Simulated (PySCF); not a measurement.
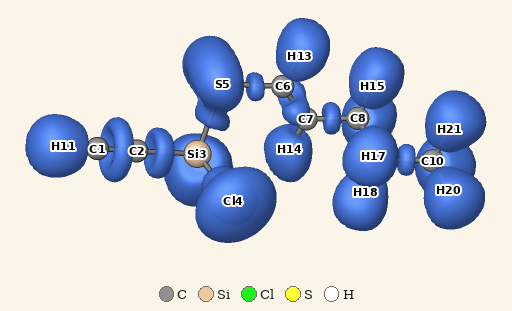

C$_{7}$H$_{11}$ClSSi. Isosurface of the ELF at 0.8 (blue), seen across its widest extent. Only the valence region is drawn (cores and ρ < 0.01 e/Å³ removed).

Geometry: GFN2-xTB.

The calculation used PySCF 2.14.0, PBE0/pcSseg-1, SCF density, gas phase, non-relativistic.

Input

```
{"job": {"kind": "nmr", "xc": "PBE0", "basis": "pcSseg-1"}, "charge": 0, "multiplicity": 1}
C     -5.915980    -0.541092     0.416334
C     -4.734861    -0.596806     0.200488
Si    -2.918859    -0.652593    -0.106232
Cl    -1.975740    -1.591880     1.413984
S     -2.378021     1.440586    -0.201538
C     -0.619150     1.471455    -0.238384
C      0.201286     0.473633    -0.523018
C      1.690631     0.592515    -0.502850
C      2.294068    -0.308467     0.580068
C      3.815914    -0.260308     0.568387
H     -6.950709    -0.493938     0.600938
H     -2.628112    -1.317562    -1.369358
H     -0.254822     2.462251    -0.013081
H     -0.180154    -0.511262    -0.756322
H      1.982096     1.629082    -0.323568
H      2.087166     0.290419    -1.476776
H      1.923881     0.012895     1.555972
H      1.961441    -1.336745     0.420290
H      4.200631    -0.599500    -0.391248
H      4.223147    -0.900669     1.347393
H      4.167227     0.754929     0.739090
```

Launched as:

```sh
OMP_NUM_THREADS=1 python probes_run.py task.json out
```

### Describe the localisation domains.

The ELF exceeds this value in five regions between bonded C–C atoms (shared pairs), one region between bonded C–S atoms (shared pairs), one region between bonded C–Si atoms (shared pairs), eleven regions around hydrogen nuclei, one region on Cl in which the atom's valence shell and bonds are merged and one region on S in which the atom's valence shell and bonds are merged.

Values along some short contacts:
C–C (1.20 Å): the ELF peaks at about 0.85 between the atoms; a short, multiple covalent bond. C–S (1.76 Å): the ELF peaks at about 0.90 between the atoms (a covalent bond).

The PBE0/pcSseg-1 NMR shielding run behind this (21 atoms in its input) took 68 s (wall time) on one thread of Arm Neoverse V2, with a peak memory of 1.1 GiB. The host was shared with other jobs.
